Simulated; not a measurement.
H₅NSi···H₂O

The calculation's input:

```
crystal:
  periodic: [false, false, false]
  atoms:
    - { symbol: Si, position_ang: [0.0, 0.0, 0.0] }
    - { symbol: "N", position_ang: [0.0, 0.0, 2.17] }
    - { symbol: H, position_ang: [-0.877, -0.2713, 2.7] }
    - { symbol: H, position_ang: [0.877, 0.2713, 2.7] }
    - { symbol: H, position_ang: [1.3768, 0.0, -0.4862] }
    - { symbol: H, position_ang: [-0.6877, 1.1914, -0.4862] }
    - { symbol: H, position_ang: [-0.6877, -1.1914, -0.4862] }
    - { symbol: O, position_ang: [1.0334, -1.5693, 0.6243] }
    - { symbol: H, position_ang: [0.4671, -2.4013, 0.5398] }
    - { symbol: H, position_ang: [0.6708, -1.0187, 1.7475] }
basis:
  gaussian: { orbitals: def2-SVP }
hamiltonian:
  xc: hf
relax:
  f_tol: 0.15
  max_steps: 25
  restrain:
    - { distance: [0, 7], at: 2.88, k: 30.0 }
    - { distance: [9, 1], at: 2.26, k: 30.0 }
    - { distance: [0, 1], at: 1.82, k: 30.0 }
    - { distance: [9, 7], at: 1.01, k: 30.0 }
output:
  orbitals: {}
```

Launched as:

```sh
dft run input.yaml --threads 1 --pin off --max-ram 2048MiB --backend cpu --events-out ev --progress --plain --runs-dir out
```

The fields are those of the run's last geometry, not of the input's.

Not at a stationary point (largest force 1.2 eV/Å).

The calculation used an electronic-structure code, RHF/def2-SVP.

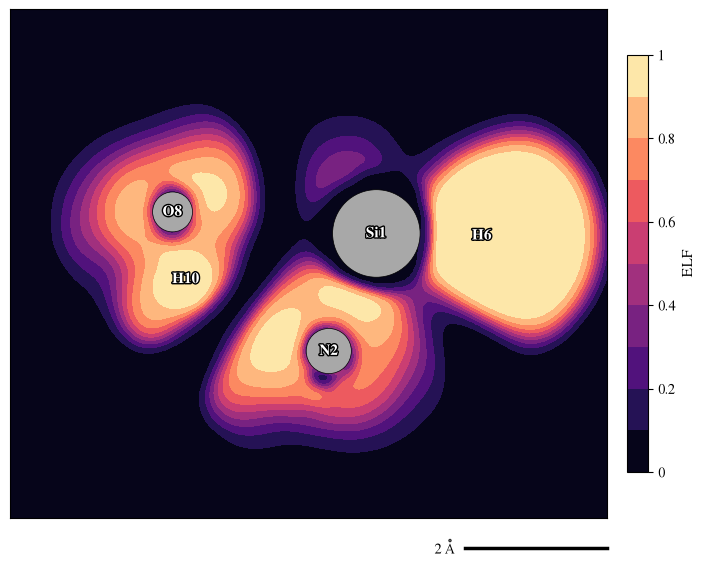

Figure 1. Electron localisation function on the plane of atoms N2, Si1 and H6. Grey discs cover the atomic cores.

Read the bonding off the picture.

Answer. The plane passes through Si, N, H and O nuclei.
Si1···O8 (2.89 Å): the ELF dips to about 0.05 between them.
Si–N (1.79 Å): the ELF peaks at about 0.95 between the atoms (a polar covalent bond).
O–H (0.97 Å): the ELF climbs to about 1 towards the hydrogen, as it does in any bond to H (an ordinary covalent bond to hydrogen).
Si–H (1.49 Å): the ELF climbs to about 1 towards the hydrogen.

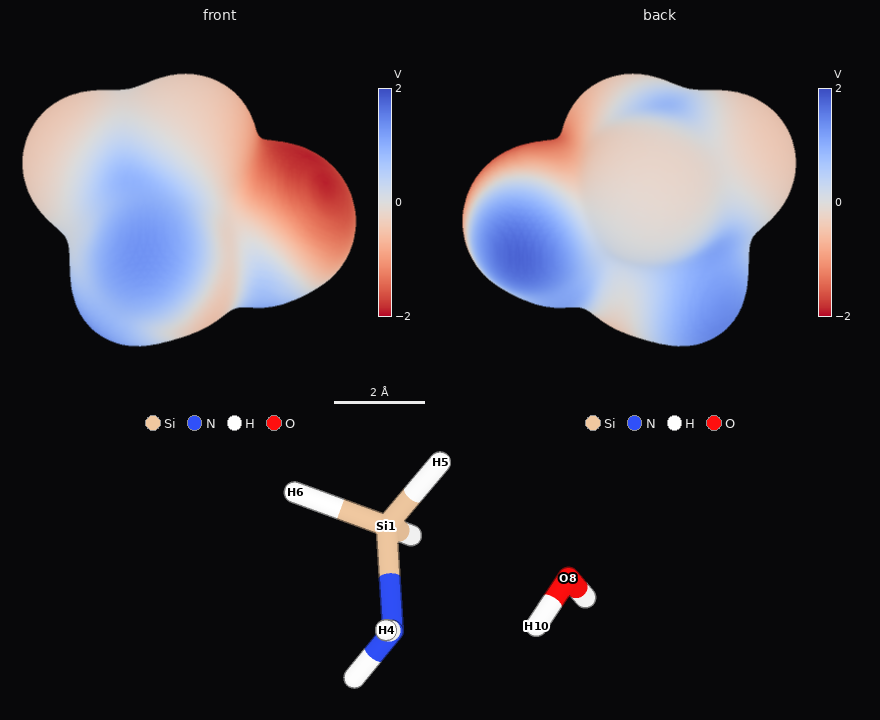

Figure 2. The molecular electrostatic potential painted on the density surface at 0.001 e/bohr³, seen from the front and from behind; red is negative and blue positive. The bare structure is drawn below in the same view.

Where is the surface potential most negative and most positive?

Answer. The most negative region (about −1.9 V) lies over O8, the most positive (about +1.7 V) over H9. O8 is a likely acceptor of a hydrogen bond.

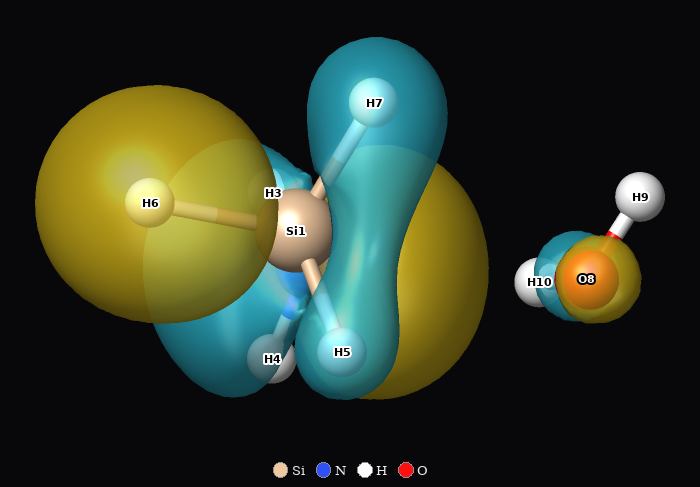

Figure 3. The HOMO at ±0.08 Å⁻³ᐟ² (yellow and cyan are the two phases), seen from one side.

Describe this orbital and give its energy.

Answer. It lies mainly on N2 (about 55 %), Si1 (about 15 %) and H6 (about 15 %). Its energy is −10.99 eV.

Run time: the run behind this (10 atoms in its input) took 15 s of wall time on one thread of Arm Neoverse V2, with a peak memory of 0.14 GiB. The host was shared with other jobs. The program was a development build.
